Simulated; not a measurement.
# States layer by layer in Al(110)

The density of states of Al(110), projected onto the atoms of each layer (PBEsol, 10 × 14 k-points in the plane). Symbols along the top name the layers, the dashed line is the Fermi level. The brightest or darkest 1 % of values share one colour.

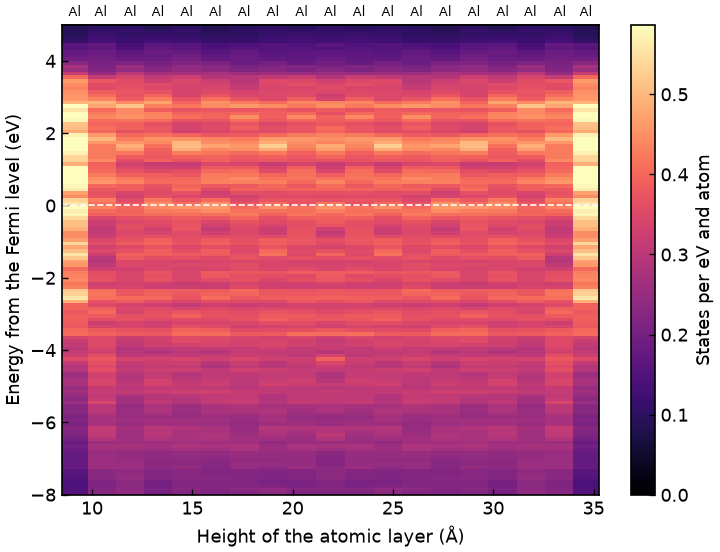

Within 1 eV of the Fermi level the lowest layer holds 0.54 states per eV and atom, the topmost 0.54 and the middle one 0.38.

Values given without a source come from calculations.

Run time: 7.1 min on 2 threads of AMD EPYC 7R43 (Zen 3), shared host (SCF, bands and DOS, PBEsol, Al, 19 atoms, k-mesh 10×14×1, cutoff 420 eV).
